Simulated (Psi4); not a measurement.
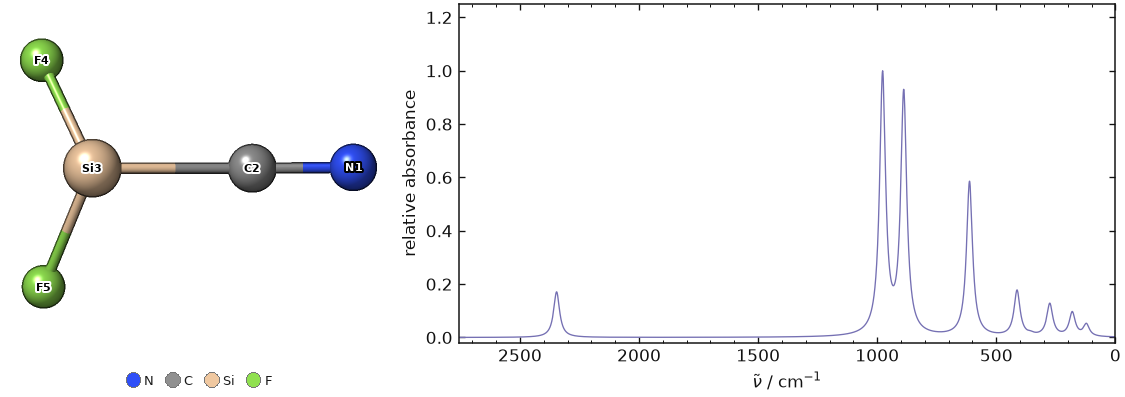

Infrared spectrum of CF₂NSi, SMILES N#C[Si](F)F, doublet. Unscaled harmonic wavenumbers and double-harmonic intensities, PBE0/def2-SVP (dispersion D4) with Psi4 1.11, at a geometry relaxed at this level, isolated molecule. Lorentzian lines of 30 cm⁻¹ full width. Close modes add up in the curve.

Question: Which is the highest mode?

Answer: 2346.1 cm⁻¹ (26.1 km/mol).

Question: Which lines are the most intense?

Answer: 977.3 cm⁻¹ (148.5 km/mol), 888.6 cm⁻¹ (137.6 km/mol) and 612.4 cm⁻¹ (88.6 km/mol).

Question: List the modes.

Answer:
```
  cm⁻¹  km/mol
 121.7     6.9
 181.0    13.7
 275.4    18.6
 354.5     0.9
 412.8    26.1
 612.4    88.6
 888.6   137.6
 977.3   148.5
2346.1    26.1
```

Caveats: double-zeta basis.

Cost: the Psi4 run behind this (5 atoms in its input) needed 3.8 min of wall time on one thread of AMD EPYC 7R43 (Zen 3). Launch command: `psi4 job.dat job.out -n 1`. The host was shared with other jobs, which can slow a run.
